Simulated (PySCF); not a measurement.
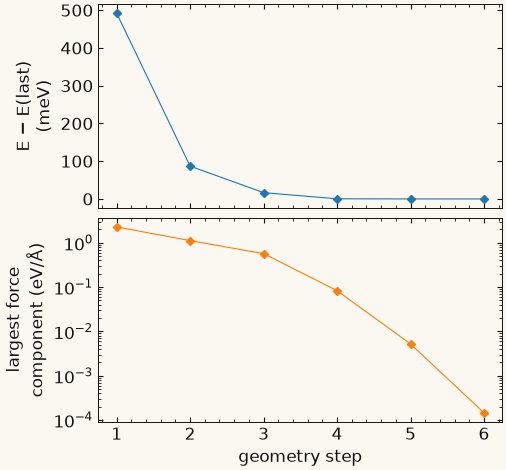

History of a geometry optimisation. The start has point group D∞h, which is kept. A held symmetry can leave a saddle point.

The run: HfCl2 molecule, by RKS-based PBE0, Hf def2-TZVP with ECP60, Cl def2-TZVP; non-relativistic Hamiltonian with scalar-relativistic core potentials; density fitting in PySCF 2.14.0.

> How did it end, and what did it gain?

The optimisation met its thresholds at geometry 6, counting the start as the first. The energy fell by about 490 meV from the first step to the last. The largest force component goes from about 2.3 eV/Å at the start to 1.5 × 10⁻⁴ eV/Å at the end.

Time and hardware: the PySCF run behind this (3 atoms in its input) took 7.2 s of wall time on 4 threads (processor not recorded).
